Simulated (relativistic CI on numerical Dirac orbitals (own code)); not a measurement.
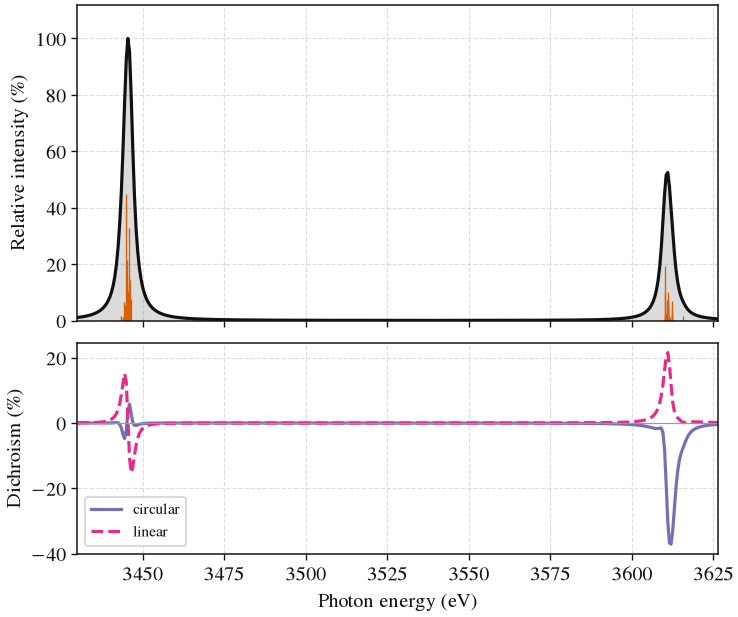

Computed core-level spectrum (absorption) of an ion of charge +4 in a field of D3h symmetry with B20 = 3,100, B40 = −1,710, B60 = −100, B66 = 2,240 cm⁻¹ (Wybourne parameters). Sticks are the strongest transitions, on a scale of their own. Multiplet model: relativistic Dirac–Coulomb–Breit theory, one configuration a step, Slater integrals scaled by 0.8, 300 K, Voigt broadening (Lorentzian 3 eV, Gaussian 0.5 eV full widths), computed with a radial Dirac CI code. Dichroism is for the ground state at zero temperature, magnetised by a magnetic field of 10 T along z (linear: z less the mean of x and y).

**Which element and which edge or line is it?**

M₄,₅ X-ray absorption of Pa⁴⁺, initial configuration [Rn] 5f. The main maxima lie at 3445.6 eV (100) and 3610.8 eV (52), heights in % of the largest; the centroid is at 3503.7 eV. The lower edge holds 0.65 of the intensity (branching ratio, edges parted at 3529 eV), and the core spin-orbit splitting of the orbitals is 172 eV. The ground state has S = 0.50. The circular dichroism (Δm = −1 less Δm = +1) is largest at 3612.0 eV, −37 % of the isotropic maximum; its integrals over the lower and upper edge are −0.001 and −0.068 of the sum over the three polarisations. The magnetised ground state has ⟨Lz⟩ = −2.80 and ⟨Sz⟩ = 0.41.

Limits of the model: free-ion energies, so absolute edge positions are off by a few eV from solids.
